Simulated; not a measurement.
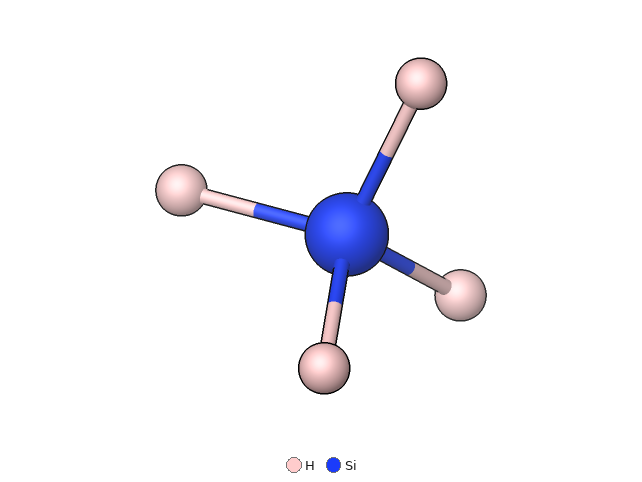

The picture shows a molecular structure as a ball-and-stick model. Every bond is drawn as one stick, whatever its order.

Computed geometry: PBE0-D4/def2-TZVP optimisation.

Description:

Formula SiH4. This geometry has Td symmetry. Coordination: 1 Si tetrahedral.

Timing: the PBE0-D4/def2-TZVP relaxation behind this (5 atoms in its input) took 0.65 s of wall time on 8 threads of Arm Neoverse V1. The host was shared with other jobs. The program was a development build.
